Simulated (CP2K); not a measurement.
**CH2BNO (SMILES BOC#N) at IPEA1-xTB**

Aim: the vertical ionisation energy of CH2BNO at IPEA1-xTB, from 2 runs. 

The results are computed with CP2K 2026.2.

### 1 The structure to begin with

CH2BNO has 6 atoms, charge 0, and is taken as a singlet. SMILES: `BOC#N`. The shape is that of a GFN2-xTB optimisation.

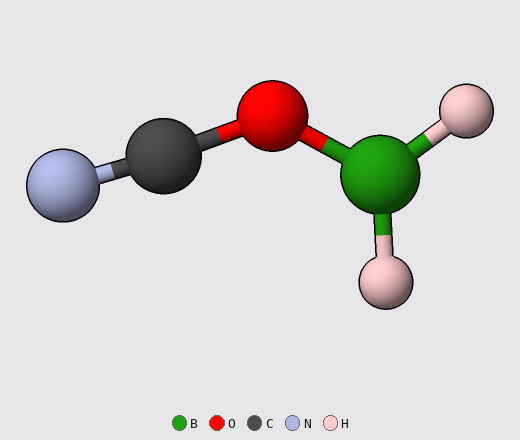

Viewed from a chosen angle; boron green, oxygen red, carbon dark grey, nitrogen light blue, hydrogen pink.

### 2 Energy and gradient at IPEA1-xTB

Contents of mol.inp:

```
&GLOBAL
  PROJECT_NAME mol
  RUN_TYPE ENERGY_FORCE
  PRINT_LEVEL MEDIUM
&END GLOBAL
&FORCE_EVAL
  METHOD QS
  &DFT
    CHARGE 0
    MULTIPLICITY 1
    &QS
      METHOD XTB
      EPS_DEFAULT 1.0E-10
      &XTB
        GFN_TYPE TBLITE
        &TBLITE
          METHOD IPEA1
        &END TBLITE
        CHECK_ATOMIC_CHARGES F
      &END XTB
    &END QS
    &POISSON
      PERIODIC NONE
      POISSON_SOLVER ANALYTIC
    &END POISSON
    &SCF
      SCF_GUESS ATOMIC
      EPS_SCF 1.0E-06
      MAX_SCF 150
      ADDED_MOS 8
      &DIAGONALIZATION
        ALGORITHM STANDARD
      &END DIAGONALIZATION
      &MIXING
        METHOD DIRECT_P_MIXING
        ALPHA 0.4
      &END MIXING
    &END SCF
    &PRINT
      &MOMENTS
        PERIODIC F
        REFERENCE COM
        MAX_MOMENT 1
      &END MOMENTS
      &MO ON
        ENERGIES T
        OCCUPATION_NUMBERS T
        NDIGITS 6
        &EACH
          QS_SCF 0
        &END EACH
        ADD_LAST NUMERIC
      &END MO
      &HIRSHFELD OFF
      &END HIRSHFELD
    &END PRINT
  &END DFT
  &SUBSYS
    &CELL
      ABC [angstrom] 14.4 15.9 13.8
      PERIODIC NONE
    &END CELL
    &COORD
      B     -0.587400     0.790770    -0.177750
      O      0.293620     0.085950     0.545930
      C      0.836660    -1.037640     0.332760
      N      1.361810    -2.046020     0.209360
      H     -0.997630     0.395500    -1.205610
      H     -0.907060     1.811430     0.295310
    &END COORD
    &TOPOLOGY
      &CENTER_COORDINATES
      &END CENTER_COORDINATES
    &END TOPOLOGY
  &END SUBSYS
  &PRINT
    &FORCES ON
    &END FORCES
  &END PRINT
&END FORCE_EVAL
```

On the command line:

```
$ OMP_NUM_THREADS=1 cp2k.psmp mol.inp > mol.out
```

The program printed, cut to the lines that bear on the results:

```text
CP2K| version string:                                       CP2K version 2026.2
[...]
 GLOBAL| Method name                                                        CP2K
[...]
 GLOBAL| Run type                                                   ENERGY_FORCE
[...]
                             - Atoms:                                          6
[...]
                             - Spherical basis functions:                     24
[...]
 Number of electrons:                                                         20
[...]
  *** SCF run converged in    28 steps ***
[...]
  Fermi energy:                                                -0.32750487578426
[...]
 TB_DIPOLE| Moment [Debye]         -1.09859014       1.64334349      -0.17960571
 TB_DIPOLE| Derivative [a.u.]       0.00000000       0.00000000       0.00000000
[...]
 ENERGY| Total FORCE_EVAL ( QS ) energy [hartree]            -13.659195522003197
 FORCES| Atomic forces [hartree/bohr]
 FORCES|   Atom     x               y               z               |f|
 FORCES|      1  6.03676457E-03 -2.30476134E-03  7.67990802E-03   1.00367046E-02
 FORCES|      2 -4.25079361E-03  5.05762443E-03 -2.33646141E-03   7.00770027E-03
 FORCES|      3  2.45975857E-03 -4.75242332E-03  9.15704582E-05   5.35203931E-03
 FORCES|      4  6.57197451E-04 -9.77601287E-04 -2.80954558E-04   1.21101124E-03
 FORCES|      5 -2.82731549E-03 -8.85969660E-03 -1.30979318E-02   1.60637404E-02
 FORCES|      6 -2.07561150E-03  1.18368581E-02  7.94386929E-03   1.44057083E-02
 FORCES| Sum     1.56125113E-16  2.13370988E-16 -1.90819582E-17
 FORCES| Total atomic force                                       2.65078008E-16
[...]
```

It took 0.28 s on 1 thread of Arm Neoverse V1, shared host.

### 3 The doublet cation, same level

Contents of job.inp:

```
&FORCE_EVAL
  METHOD QS
  &DFT
    CHARGE 1
    MULTIPLICITY 2
    LSD T
    &QS
      METHOD XTB
      EPS_DEFAULT 1.0E-10
      &XTB
        GFN_TYPE TBLITE
        &TBLITE
          METHOD IPEA1
        &END
        CHECK_ATOMIC_CHARGES F
      &END
    &END
    &POISSON
      PERIODIC NONE
      POISSON_SOLVER ANALYTIC
    &END
    &SCF
      SCF_GUESS ATOMIC
      EPS_SCF 1.0E-06
      MAX_SCF 150
      ADDED_MOS 8
      &DIAGONALIZATION
        ALGORITHM STANDARD
      &END
      &MIXING
        METHOD DIRECT_P_MIXING
        ALPHA 0.4
      &END
    &END
    &PRINT
      &MOMENTS
        PERIODIC F
        REFERENCE COM
        MAX_MOMENT 1
      &END
      &MO ON
        ENERGIES T
        OCCUPATION_NUMBERS T
        NDIGITS 6
        &EACH
          QS_SCF 0
        &END
        ADD_LAST NUMERIC
      &END
      &HIRSHFELD OFF
      &END
    &END
  &END
  &SUBSYS
    &CELL
      ABC 14.4 15.9 13.8
      PERIODIC NONE
    &END
    &COORD
      B     -0.587400     0.790770    -0.177750
      O      0.293620     0.085950     0.545930
      C      0.836660    -1.037640     0.332760
      N      1.361810    -2.046020     0.209360
      H     -0.997630     0.395500    -1.205610
      H     -0.907060     1.811430     0.295310
    &END
    &TOPOLOGY
      &CENTER_COORDINATES
      &END
    &END
  &END
  &PRINT
    &FORCES ON
    &END
  &END
&END
&GLOBAL
  PROJECT job
  RUN_TYPE ENERGY_FORCE
  PRINT_LEVEL MEDIUM
&END
```

On the command line:

```
$ OMP_NUM_THREADS=1 cp2k.psmp -i job.inp -o job.out
```

The program printed, cut to the lines that bear on the results:

```text
CP2K| version string:                                       CP2K version 2026.2
[...]
 GLOBAL| Method name                                                        CP2K
[...]
 GLOBAL| Run type                                                   ENERGY_FORCE
[...]
                             - Atoms:                                          6
[...]
                             - Spherical basis functions:                     24
[...]
 Number of electrons:                                                         10
[...]
  *** SCF run converged in    37 steps ***
[...]
  Fermi energy:                                                -0.73713702426014
[...]
 TB_DIPOLE| Moment [Debye]         -3.63414252       4.28841637      -1.66953669
 TB_DIPOLE| Derivative [a.u.]       0.00000000       0.00000000       0.00000000
[...]
 ENERGY| Total FORCE_EVAL ( QS ) energy [hartree]            -13.035912952483962
 FORCES| Atomic forces [hartree/bohr]
 FORCES|   Atom     x               y               z               |f|
 FORCES|      1  4.42907088E-02 -1.95754293E-02  5.17077222E-02   7.08417452E-02
 FORCES|      2 -3.72085511E-02 -4.89199787E-03 -6.40550146E-02   7.42391596E-02
 FORCES|      3  7.10164228E-03  2.13133072E-02  3.22137640E-02   3.92736169E-02
 FORCES|      4  2.19125539E-03 -1.09425080E-02 -7.27606920E-03   1.33222094E-02
 FORCES|      5 -7.53787068E-03 -8.59121488E-03 -2.02201388E-02   2.32267622E-02
 FORCES|      6 -8.83718474E-03  2.26878428E-02  7.62973638E-03   2.55156211E-02
 FORCES| Sum     2.27248775E-16 -5.44703171E-16 -1.62196645E-16
 FORCES| Total atomic force                                       6.12087659E-16
[...]
```

It took 0.34 s on 1 thread of Arm Neoverse V1, shared host.

### 4 Outcome

Level: IPEA1-xTB.

```
                                                 quantity         value
                             singlet CH2BNO: total energy  -13.65920 Eh
singlet CH2BNO: dipole moment (from atomic charges alone)        1.98 D
                              singlet CH2BNO: HOMO energy     -14.06 eV
                              singlet CH2BNO: LUMO energy      -8.02 eV
                            singlet CH2BNO: HOMO–LUMO gap       6.05 eV
                 singlet CH2BNO: largest force on an atom    0.826 eV/Å
                             doublet cation: total energy  -13.03591 Eh
       doublet cation: HOMO energy (highest over α and β)     -20.26 eV
        doublet cation: LUMO energy (lowest over α and β)     -19.85 eV
                 doublet cation: largest force on an atom    3.818 eV/Å
       vertical ionisation energy (to the doublet cation)     16.960 eV
```

**Reading.** Removing an electron at fixed nuclei costs 16.96 eV (1636 kJ/mol). The largest force (singlet CH2BNO) is 0.83 eV/Å: the shape isn't a stationary point for this species at this level. No empirical shift is applied, and without it xTB methods put this difference several eV too high. The dipole (singlet CH2BNO) comes from point charges on the atoms alone, without atomic dipoles, so it is partial.
